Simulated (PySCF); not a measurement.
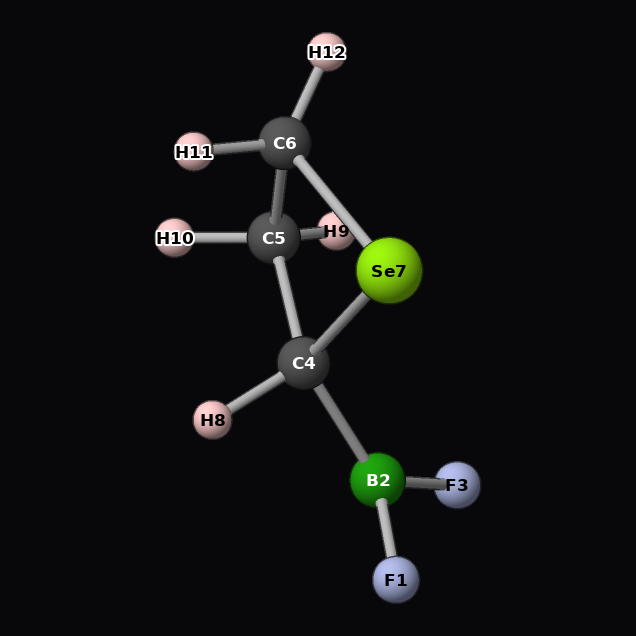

The questions are on isotropic NMR shieldings of the H atoms. Geometry: a distorted geometry made from a computed GFN2-xTB structure, not a minimum. Method: GIAO PBE0/pcSseg-1 NMR shielding, non-relativistic, gas phase (PySCF 2.14.0).

Q: Which H atom is the most shielded (lowest chemical shift)?

A: H9 (30.05 ppm).

Q: Which H atom is the least shielded (highest chemical shift)?

A: H11 (25.45 ppm).

Q: How wide is the range of H shifts?

A: 4.60 ppm.

Give the isotropic NMR shieldings of the H atoms atom by atom.

```csv
atom,σ (ppm)
H8,26.96
H9,30.05
H10,29.00
H11,25.45
H12,28.88
```

The PBE0/pcSseg-1 NMR shielding run behind this (12 atoms in its input) took 24 s on one thread (processor not recorded).
